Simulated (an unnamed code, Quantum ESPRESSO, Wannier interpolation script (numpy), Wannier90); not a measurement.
# free-standing triangular Ni monolayer, spacing 2.976 A: anomalous Hall and Nernst conductivities from Wannier functions, part 3 of 3

Aim: the intrinsic anomalous Hall and Nernst conductivities of free-standing triangular Ni monolayer, spacing 2.976 A, and how far they are converged.

Quantum ESPRESSO and Wannier90; PBE, plane waves, spinors with spin–orbit coupling; Wannier interpolation.

So far. Step 2 (The state with spin–orbit coupling): The run ends ferromagnetic, in the typed pattern.

### 9. Berry-phase sums

Level of this step: Wannier interpolation of PBE plane-wave DFT on spinors with spin-orbit coupling, PseudoDojo norm-conserving fully relativistic potentials; rigid bands, intrinsic parts; majority spin along the axis (Wannier interpolation script (numpy)).

Now the model is summed over the zone. Several meshes show the convergence; the finer ones use the symmetry of the state to skip equivalent points.

A script takes Wannier90's subspace and gauge as they are, with no iterations of its own, and reads the exact spin matrices. Pairs of states closer than 0.02 eV are damped in the spin and orbital sums (the key broadening serves the optics alone). Meshes are rounded to multiples of the Wannier mesh, and the results are averaged over the point group, which imposes its zeros and equalities. The key l_leaves_out drops the listed p shells from the orbital operator. The cell holds 14.0 Å along the normal, vacuum included. Logs give S/cm of that cell; tables and results give the sheet's conductance, and components with a current or field along the normal have no meaning. The axis is that of the majority spin, which the programs print as a positive magnetization.

The input, berry.in:

```
seed = w
model = wannier90
reduce_mesh = true
fermi_energy = -2.45905
temperature = 200
threads = 2
electrons = 10
moments = 0.000 0.000 1.062
meshes = 65 65 1  135 135 1  205 205 1
outer_window = -6.47 25.94
frozen_window = -6.47 0.54
l_leaves_out = 2  # p shells of the metals
broadening = 0.2
plane = -0.5 -0.5 -0.0  1 0 0  0 1 0
plane_points = 61
node_window = 0.2
node_mesh = 14
```

Launch:

```console
$ python berry.py berry.in
```

Output:

```text
Wannier interpolation of Berry-phase quantities

 bands 81, functions 18, k-points 25 (5 5 1), neighbours 8
 states in the outer window: 74 to 78; frozen: 10 to 14
 subspace: Omega_I = 13.7755 A^2 [...]; least singular value of the projections 3.92e-01; [...]; share on the trial orbitals 0.9558
 total spread 22.8416 A^2
   n      centre (A)                     spread (A^2)
   1    0.0000    0.0000    7.0000     1.9442
   2    0.0000    0.0000    7.0000     1.9623
   3    0.0000    0.0000    7.0000     2.8350
   4    0.0000    0.0000    7.0000     2.8796
   5    0.0000    0.0000    7.0000     2.0471
   6    0.0000    0.0000    7.0000     2.0718
[...]
sums are averaged over 24 operations of the point group (12 with time reversal)
 Fermi level of the model for 10 electrons at 200 K: -2.4618 eV (-3 meV from the typed one)
 model ready after 1 s

 anomalous Hall conductivity at the Fermi level (S/cm)
   mesh            T = 0: yz          zx          xy    |  T: yz          zx          xy       seconds   points summed
   65   65    1          0.0         0.0       910.2  |         0.0         0.0       752.0       1.3      4225
  135  135    1          0.0         0.0       879.2  |         0.0         0.0       727.6       0.6      1875
  205  205    1          0.0         0.0       921.5  |         0.0         0.0       744.0       1.3      4025
 mesh 65 65 1: spin Hall z:xy x:yz y:zx     192.9      -0.1       3.7; orbital     421.5    -104.5    -256.5; Nernst   0.000   0.000  -0.503
 mesh 135 135 1: spin Hall z:xy x:yz y:zx     185.5      -0.1       4.0; orbital     419.8    -104.6    -258.6; Nernst   0.000   0.000  -0.326
 mesh 205 205 1: spin Hall z:xy x:yz y:zx     189.0      -0.1       3.9; orbital     421.0    -104.5    -258.4; Nernst   0.000   0.000  -0.441
 largest part removed by the averaging on the shifted mesh 65 65 1 (noise of model and mesh): ahc 0, shc 1, ohc 3

 at the Fermi level, T = 200 K: states below 9.999, density of states 10.953 /eV a cell
 anomalous Nernst conductivity yz zx xy (A/(m K)):     0.000     0.000    -0.441
 plasma energies xx yy zz (eV):    2.631    2.631    0.000
 spin moment of the model (muB):    0.000    0.000    0.970
 orbital moment about the atoms (muB):   0.0000   0.0000   0.2140
 spin Hall conductivity ((hbar/e) S/cm); rows current, columns field
   x         0.0        0.0        0.0
             0.0        0.0       -0.1
             0.0       -3.9        0.0
   y         0.0        0.0        0.1
             0.0        0.0        0.0
             3.9        0.0        0.0
   z         0.0      189.0        0.0
          -189.0        0.0        0.0
             0.0        0.0        0.0
 orbital (atom-centred) Hall conductivity ((hbar/e) S/cm); rows current, columns field
   x         0.0        0.0        0.0
             0.0        0.0     -104.5
             0.0      258.4        0.0
   y         0.0        0.0      104.5
             0.0        0.0        0.0
          -258.4        0.0        0.0
   z         0.0      421.0        0.0
          -421.0        0.0        0.0
             0.0        0.0        0.0
[...]
curvature map on 61 x 61 points: largest |Omega| x y z (A^2)        0.0        0.0      881.5

 touching points of neighbouring bands within 0.2 eV: 40 found (1 s; the search isn't exhaustive)
    k (fractional)              lower band  E-EF (eV)  Chern number
   0.1533   0.3672   0.0000        8      -0.149 line or unresolved
   0.3674   0.1539   0.0000        8      -0.150 line or unresolved
  -0.3471   0.3676   0.0000       10      -0.018 line or unresolved
   0.3675  -0.3472   0.0000       10      -0.018 line or unresolved
  -0.4120   0.3872   0.0000        8      -0.034 line or unresolved
   0.3870  -0.4121   0.0000        8      -0.034 line or unresolved
   0.2935  -0.0475   0.0000       11       0.009 line or unresolved
  -0.0478   0.2935   0.0000       11       0.009 line or unresolved
  -0.4056   0.0076   0.0000        8      -0.032 line or unresolved
   0.0084  -0.4060   0.0000        8      -0.032 line or unresolved
  -0.1987  -0.1867   0.0000       10      -0.075 line or unresolved
   0.2933  -0.2529   0.0000       11       0.010 line or unresolved
  -0.2530   0.2933   0.0000       11       0.010 line or unresolved
   0.4133  -0.0290   0.0000        8      -0.035 line or unresolved
  -0.0298   0.4136   0.0000        8      -0.035 line or unresolved
   0.1567   0.2310   0.0000       10      -0.071 line or unresolved
   0.2314   0.1564   0.0000       10      -0.071 line or unresolved
  -0.1064  -0.2941   0.0000       10      -0.048 line or unresolved
  -0.2941  -0.1064   0.0000       10      -0.048 line or unresolved
   0.1148   0.2807   0.0000       10      -0.055 line or unresolved
   0.2803   0.1152   0.0000       10      -0.055 line or unresolved
   0.0242  -0.2915   0.0000       11       0.011 line or unresolved
  -0.2917   0.0251   0.0000       11       0.011 line or unresolved
  -0.1833   0.3855   0.0000       10      -0.075 line or unresolved
   0.3855  -0.1830   0.0000       10      -0.075 line or unresolved
   0.4968  -0.1344   0.0000        8      -0.122 line or unresolved
  -0.1346   0.4970   0.0000        8      -0.122 line or unresolved
   0.1713  -0.2889   0.0000       11       0.000 line or unresolved
  -0.2889   0.1711   0.0000       11       0.000 line or unresolved
   0.2441   0.0493   0.0000       11       0.009 line or unresolved
   0.0488   0.2447   0.0000       11       0.009 line or unresolved
  -0.4142   0.3823   0.0000        8      -0.036 line or unresolved
   0.0167  -0.3651   0.0000       10      -0.017 line or unresolved
  -0.3652   0.0168   0.0000       10      -0.017 line or unresolved
   0.1865   0.1033   0.0000       11       0.001 line or unresolved
   0.1948  -0.3854   0.0000       10      -0.075 line or unresolved
  -0.3854   0.1949   0.0000       10      -0.075 line or unresolved
  -0.1421  -0.1461   0.0000       11      -0.001 line or unresolved
  -0.0357  -0.2573   0.0000       11       0.010 line or unresolved
  -0.2577  -0.0353   0.0000       11       0.010 line or unresolved

 done after 6 s
```

Wall time 6.1 s (2 threads of Arm Neoverse V1, shared host); peak memory 0.16 GiB.

The model follows the run's bands within 1.5 eV of the Fermi energy to 8.2 meV r.m.s. and 104 meV at worst, inside the 50 and 400 meV that were set as limits.

On the meshes from coarse to fine the Hall conductance at 200 K reads 2.718, 2.629 and 2.689 e²/h. The last step changes it by about 2 %, so at the Fermi energy the sum has settled for this model.

On the meshes from coarse to fine the spin Hall component z:xy at 200 K reads 0.697, 0.670 and 0.683 (hbar/e) e²/h. The last step changes it by about 2 %, so at the Fermi energy the sum has settled for this model.

T = 200 K, mesh [205, 205, 1]. Table of anomalous Hall conductivity, xy by shift of the Fermi energy, zero at the neutral filling:

```
shift of the Fermi energy (eV)  anomalous Hall conductivity, xy (e²/h)
                          -1.4                                   0.832
                          -1.2                                   -2.83
                          -1.0                                   -2.24
                          -0.8                                   -2.67
                          -0.6                                  -0.593
                          -0.4                                   -1.58
                          -0.2                                  -0.019
                           0.0                                    2.69
                           0.2                                    2.00
                           0.4                                   0.597
                           0.6                                   0.255
                           0.8                                   0.146
                           1.0                                   0.094
                           1.2                                  0.0650
                           1.4                                  0.0470
```

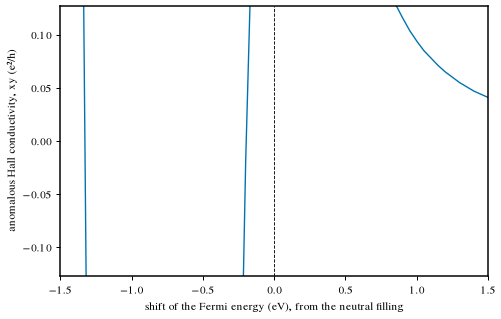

Anomalous Hall conductivity, xy, plotted against shift of the Fermi energy. Below 1 eV the curve runs off the scale.

T = 200 K, mesh [205, 205, 1]. The spin Hall conductivity, z:xy by shift of the Fermi energy, zero at the neutral filling:

```
shift of the Fermi energy (eV)  spin Hall conductivity, z:xy ((hbar/e) e²/h)
                         -1.50                                        -0.269
                         -1.25                                         0.314
                         -1.00                                          0.49
                         -0.75                                        -0.534
                         -0.50                                        -0.473
                         -0.25                                        -0.036
                          0.00                                         0.683
                          0.25                                         0.873
                          0.50                                          0.22
                          0.75                                         0.112
                          1.00                                         0.071
                          1.25                                         0.051
                          1.50                                         0.038
```

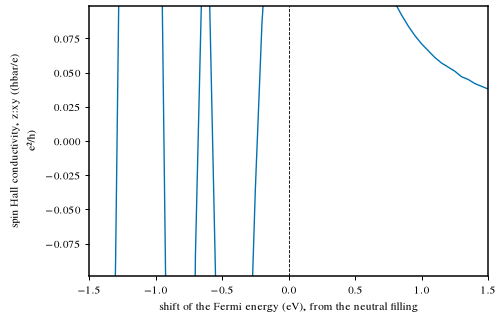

Spin Hall conductivity, z:xy, plotted against shift of the Fermi energy. Below 1 eV the curve runs off the scale.

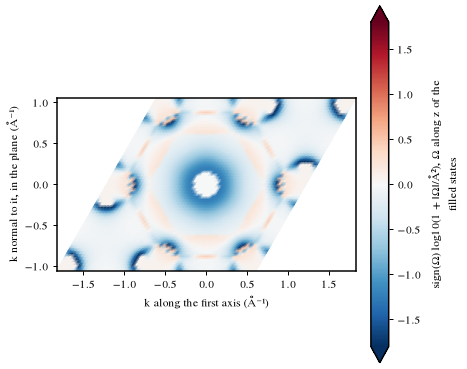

Sign(Ω) log10(1 + |Ω|/Å²), Ω along z of the filled states over k along [1.0, 0.0, 0.0] and k along [0.0, 1.0, 0.0].

### 10. Spin Hall conductivity by postw90

postw90 gives one component by its own formula, as a check of size and sign.

The input, w.win:

```
(the same file with)
berry = true
berry_task = shc
shc_method = qiao
berry_kmesh = 60 60 1
shc_alpha = 1
shc_beta = 2
shc_gamma = 3
kubo_adpt_smr = false
kubo_smr_fixed_en_width = 0.1
fermi_energy_min = -3.4591
fermi_energy_max = -1.4591
fermi_energy_step = 0.1
```

Launch:

```console
$ OMP_NUM_THREADS=1 mpirun -n 2 postw90.x w > shc.out
```

Output:

```text
[excerpt: banners, tables of k-points and intermediate centres left out]
                                    SYSTEM
                                    ------
                              Lattice Vectors (Ang)
                    a_1     2.976000   0.000000   0.000000
                    a_2    -1.488000   2.577292   0.000000
                    a_3     0.000000   0.000000  14.000000
                   Unit Cell Volume:     107.38029  (Ang^3)
                        Reciprocal-Space Vectors (Ang^-1)
                    b_1     2.111285   1.218951  -0.000000
                    b_2     0.000000   2.437902   0.000000
                    b_3     0.000000  -0.000000   0.448799
 *----------------------------------------------------------------------------*
 |   Site       Fractional Coordinate          Cartesian Coordinate (Ang)     |
 +----------------------------------------------------------------------------+
 | ni   1   0.00000   0.00000   0.50000   |    0.00000   0.00000   7.00000    |
 *----------------------------------------------------------------------------*
 *-------------------------------- POSTW90 -----------------------------------*
 |  Number of Wannier Functions               :                18             |
 |  Number of electrons per state             :                 1             |
 |  Scissor shift applied to conduction bands :             0.000             |
 |  Number of valence bands                   :       not defined             |
 |  Fermi energy     :      21 steps from   -3.459 to   -1.459 eV             |
 |  Output verbosity (1=low, 5=high)          :                 1             |
 |  Timing Level (1=low, 5=high)              :                 1             |
 |  Optimisation (0=memory, 3=speed)          :                 3             |
[... cut ...]
 | Completeness relation is fully satisfied [Eq. (B1), PRB 56, 12847 (1997)]  |
 +----------------------------------------------------------------------------+
 |                  b_k Vectors (Ang^-1) and Weights (Ang^2)                  |
 |                  ----------------------------------------                  |
 |            No.         b_k(x)      b_k(y)      b_k(z)        w_b           |
 |            ---        --------------------------------     --------        |
 +----------------------------------------------------------------------------+
 |                           b_k Directions (Ang^-1)                          |
 |                           -----------------------                          |
 |            No.           x           y           z                         |
 |            ---        --------------------------------                     |
 +----------------------------------------------------------------------------+
 Reading restart information from file w.chk :
 written on   at 21:22:52 ... done
 Reading overlaps from w.mmn in get_AA_R
 Computed and read Wannier centres different. This can happen for guiding_centres=T
 Reading spin matrices from w.spn in get_SS_R : Created
 Reading spin matrices from w.spn in get_SHC_R : Created
 Reading overlaps from w.mmn in get_SHC_R
 Properties calculated in module  b e r r y
   * Spin Hall Conductivity
     Qiao's SHC (Phys.Rev.B 98.214402)
     Fermi energy scan
 Calculation started
 Interpolation grid: 60 60 1
 Using fixed smearing
       fixed smearing width    0.100 eV
 Output data files related to Spin Hall conductivity:
   * w-shc-fermiscan.dat
 All done: postw90 exiting
```

Hardware: 2 MPI ranks.

T = 0 K, mesh [60, 60, 1]. The spin Hall conductivity, z:xy by shift of the Fermi energy, zero at the Fermi energy typed for the model:

```
shift of the Fermi energy (eV)  spin Hall conductivity, z:xy ((hbar/e) e²/h)
                        -1.000                                         0.389
                        -0.900                                        -0.187
                        -0.800                                        -0.724
                        -0.700                                        -0.057
                        -0.600                                         0.131
                        -0.500                                        -0.399
                        -0.400                                        -0.511
                        -0.300                                        -0.124
                        -0.200                                         0.109
                        -0.100                                         0.255
                         0.000                                         0.652
                         0.100                                          0.58
                         0.200                                         0.731
                         0.300                                         0.619
                         0.400                                         0.252
                         0.500                                         0.196
                         0.600                                         0.144
                         0.700                                         0.107
                         0.800                                         0.094
                         0.900                                          0.07
                         1.000                                         0.061
```

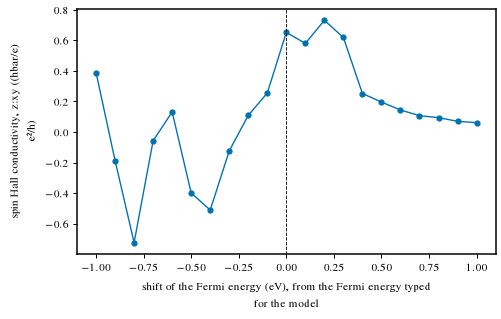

Spin Hall conductivity, z:xy, plotted against shift of the Fermi energy.

The scan is centred on the Fermi energy typed for the model. At zero temperature and on this coarse mesh it is a rough check: at zero shift it gives 0.652 against 0.683 from the script's dense sum.

### 11. Outcome

| Item | Value |
| --- | --- |
| state | ferromagnetic |
| anomalous Hall conductivity at 200 K, σ_xy | 2.689 e²/h |
| anomalous Nernst conductivity at 200 K | -0.62 nA/K, in doubt |
| spin Hall conductivity z:xy (spin:current,field) at 200 K | 0.683 (hbar/e) e²/h |
| Wannier functions | 18, miss along the path 8.2 meV r.m.s. near the Fermi energy |

**Reading.** At 200 K the intrinsic Hall conductivity of the sheet is 2.69 e²/h (in doubt, see below). The spin Hall conductivity z:xy is 0.683 (hbar/e) e²/h. Within ±1.0 eV this spin Hall component is largest in size, about 1.0, with the Fermi energy shifted by 0.20 eV, and it changes sign in that range; away from zero shift the mesh wasn't checked. In doubt: the Hall value (on a common mesh the model from a second program gives 1.95 against 2.69 for one component) and the Nernst value (not converged in the mesh). A shift of the Fermi energy by ±0.1 eV moves the largest component between 0.587 and 2.69 e²/h, so doping, disorder or another functional can change it much. The curvature is concentrated in small spots (up to 882 Å² on the map), which is why the sums need dense meshes. In the results only the spin Hall component with the spin along the moments is given; where spin–orbit splittings are small, it also hangs on the damping of close pairs (0.02 eV here). Only the intrinsic part is computed; wherever there are carriers, scattering adds side-jump and skew parts of either sign. The typed magnetic state was kept; it was not shown to be the lowest, and a real sample may order otherwise. The atoms were not relaxed.

[Logs and program files are shortened in this print: banners, set-up blocks, solver, clock and traceback lines can be left out without a mark of their own.]

[Logs are printed without paths, hosts, clocks, repeated set-up lines and the standing remarks that a program may print on its own settings, such as how far it seeks lower states.]

[Hosts, paths, dates, database ids (printed as entryN), source tags and the programs' standing remarks are cut or masked in the printed files.]

[Where a cell is said to come from a database of computed structures, the database is the Materials Project.]

[Lattice constants of own cells that a recipe calls measured were typed without a cited source.]

[This study's Quantum ESPRESSO runs used version 7.5.]
